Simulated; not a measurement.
# Frequency calculation of GeH₂BrF₃

GeH₂BrF₃, computed with RKS PBE0/def2-SVP.

It belongs to a series of runs on one base structure; here: vibrations at the highest image of the band. Figures and captions count atoms from 1; the log counts them from 0 in places.

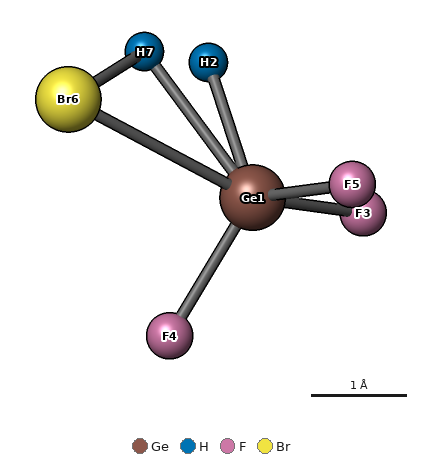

Figure 1. The structure (ball-and-stick view, seen at a tilt; atoms are numbered from 1 in the order of the input). Sticks mark near contacts.

**Input file**
```yaml
crystal:
  periodic: [false, false, false]
  atoms:
    - { symbol: Ge, position_ang: [-0.276618, -1.3e-05, 0.016686] }
    - { symbol: H, position_ang: [0.064368, 2.9e-05, 1.718333] }
    - { symbol: F, position_ang: [1.445872, -6.0e-06, -0.127234] }
    - { symbol: F, position_ang: [-0.636279, 1.472585, -0.776224] }
    - { symbol: F, position_ang: [-0.636253, -1.472597, -0.776263] }
    - { symbol: Br, position_ang: [-2.566035, 1.8e-05, 1.182806] }
    - { symbol: H, position_ang: [-0.916454, -1.6e-05, 1.827298] }
basis:
  gaussian: { orbitals: def2-SVP }
hamiltonian:
  xc: pbe0
phonons: {}
```

Run as:
```bash
dft run input.yaml --threads 4 --pin off --max-ram 5120MiB --backend cpu --events-out ev --progress --plain --runs-dir out
```

**Log**
```
Engine: dft, aarch64-unknown-linux-gnu
Functional definition: PBE0
  parameter a = 0.25
  parameter kappa = 0.804
  parameter beta = 0.06672455060314922
  exchange = (1 - a)*pbe_x(kappa = kappa, mu = beta*pi^2/3) + a*exact_x
  correlation = pbe_c(beta = beta)
1191 factors; integrals over basis functions are off by at most 4.5e-4 eV
mean field evaluation 1: about -134699.4055 eV, gradient 5.3e1 eV
mean field evaluation 2: about -134691.5597 eV, gradient 9.0e1 eV
mean field evaluation 4: about -134703.7376 eV, gradient 1.7e0 eV
mean field evaluation 8: about -134703.7618 eV, gradient 7.9e-2 eV
mean field evaluation 16: about -134703.7618 eV, gradient 6.4e-6 eV
mean field -134703.76184278 eV, -4950.2719422331 hartree, gradient 6.8e-6 eV, S^2 0.000000; 0 other end points of the search recorded, 0 dependent functions left out
the calculation of the forces begins
reference -134703.76186483 eV, -4950.2719430433 hartree; 48, 48 occupied and 68, 68 virtual orbitals, 1191 factors
these checks for a lower state are left out or cut short: stability, starts, cluster_reference, orbital_swaps, neighbouring_geometries, increment
1191 factors; integrals over basis functions are off by at most 4.5e-4 eV
mean field -134703.76182084 eV, -4950.2719414269 hartree, gradient 1.1e-6 eV, S^2 0.000000; 0 other end points of the search recorded, 0 dependent functions left out
[... from here on the field's lines of each further geometry are left out, up to the last ...]
the calculation of the forces begins
reference -134703.76186433 eV, -4950.2719430249 hartree; 48, 48 occupied and 68, 68 virtual orbitals, 1191 factors
these checks for a lower state are left out or cut short: stability, starts, cluster_reference, orbital_swaps, neighbouring_geometries, increment
1191 factors; integrals over basis functions are off by at most 4.5e-4 eV
mean field -134703.76180801 eV, -4950.2719409553 hartree, gradient 1.2e-6 eV, S^2 0.000000; 0 other end points of the search recorded, 0 dependent functions left out
the calculation of the forces begins
reference -134703.76183006 eV, -4950.2719417655 hartree; 48, 48 occupied and 68, 68 virtual orbitals, 1191 factors
WARN: phonons: modes at or below zero, which the zero-point energy, F, S and C_V leave out: 1, the lowest at -1113.67 cm⁻¹. A minimum has none, and a first-order saddle one
Total energy: -134703.76186483 eV, -4950.2719430433 hartree
Atom 0 at    -0.276618    -0.000013     0.016686 Å, force     0.032823     0.000100    -0.022718 eV/Å
Atom 1 at     0.064368     0.000029     1.718333 Å, force    -0.004469    -0.000103    -0.003924 eV/Å
Atom 2 at     1.445872    -0.000006    -0.127234 Å, force    -0.017117    -0.000009     0.003858 eV/Å
Atom 3 at    -0.636279     1.472585    -0.776224 Å, force    -0.001105     0.001388     0.007465 eV/Å
Atom 4 at    -0.636253    -1.472597    -0.776263 Å, force    -0.001191    -0.001363     0.007564 eV/Å
Atom 5 at    -2.566035     0.000018     1.182806 Å, force    -0.020100    -0.000108     0.000908 eV/Å
Atom 6 at    -0.916454    -0.000016     1.827298 Å, force     0.011158     0.000095     0.006847 eV/Å
Dipole moment:    -0.042932    -0.000013     0.487697 e Å
Vibrations: -1113.67 78.51 125.57 197.23 202.50 284.58 301.18 326.24 715.21 732.95 792.22 934.15 1016.05 1488.44 1936.65 cm⁻¹, zero-point energy 0.566079 eV
```

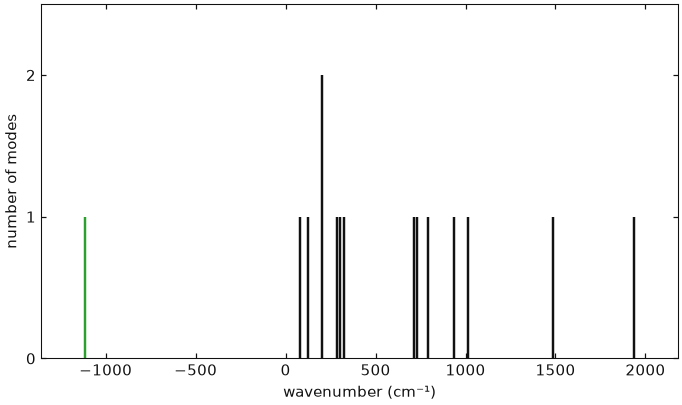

Figure 2. Harmonic vibrational wavenumbers from the force constants; neighbouring modes closer than 14 cm⁻¹ are counted in one stick, and imaginary ones are drawn at negative wavenumbers. 15 modes from 1114i to 1937 cm⁻¹, 1 imaginary beyond 8i (1114i cm⁻¹): a first-order saddle point, if the geometry is stationary.

**Summary**

```json
{"quantity": "outcome", "value": "converged"}
{"quantity": "total energy", "value": "−134703.7619 eV"}
{"quantity": "mean-field energy", "value": "−134703.7619 eV"}
{"quantity": "largest force (length of the vector)", "value": "0.040 eV/Å"}
{"quantity": "hardware", "value": "4 threads of Arm Neoverse V1, 24 GiB of memory available, shared host"}
{"quantity": "wall time", "value": "57 s (CPU time 3.5 min)"}
{"quantity": "peak memory", "value": "0.32 GiB"}
```
